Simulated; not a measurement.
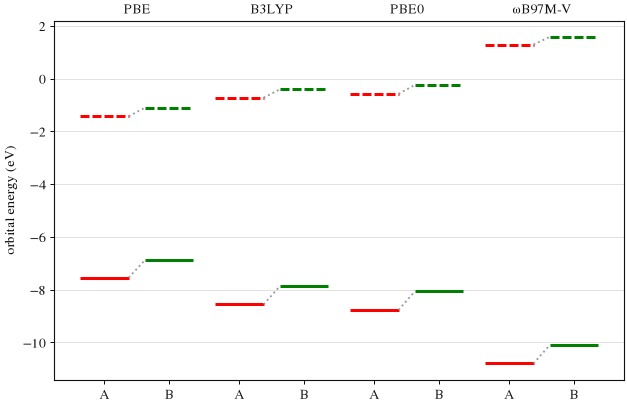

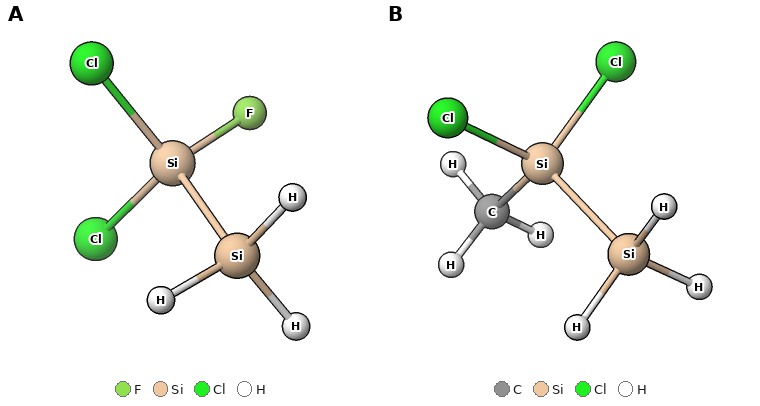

One change: A, Si₂H₃Cl₂F (SMILES F[Si]([SiH3])(Cl)Cl), becomes B, CH₆Cl₂Si₂ (SMILES C[Si]([SiH3])(Cl)Cl). F on Si is replaced by CH₃. HOMO (solid) and LUMO (dashed) computed in def2-TZVPP at PBE0-D4/def2-TZVP geometries, both minima by their frequencies, gas phase. Empty levels above zero depend strongly on the basis.

Question: What does the change do to HOMO and LUMO?

Answer: PBE: the HOMO rises by 0.66 eV, the LUMO rises by 0.33 eV, and the separation goes from 6.11 to 5.78 eV. B3LYP: the HOMO rises by 0.69 eV, the LUMO rises by 0.32 eV, and the separation goes from 7.83 to 7.46 eV. PBE0: the HOMO rises by 0.70 eV, the LUMO rises by 0.34 eV, and the separation goes from 8.19 to 7.82 eV. ωB97M-V: the HOMO rises by 0.69 eV, the LUMO rises by 0.29 eV, and the separation goes from 12.08 to 11.68 eV.

Question: Do the functionals agree on the effect?

Answer: They agree on the direction for both levels; the HOMO shift lies between 0.66 and 0.70 eV and the LUMO shift between 0.29 and 0.34 eV, while the separations themselves differ by up to 6.0 eV between functionals.
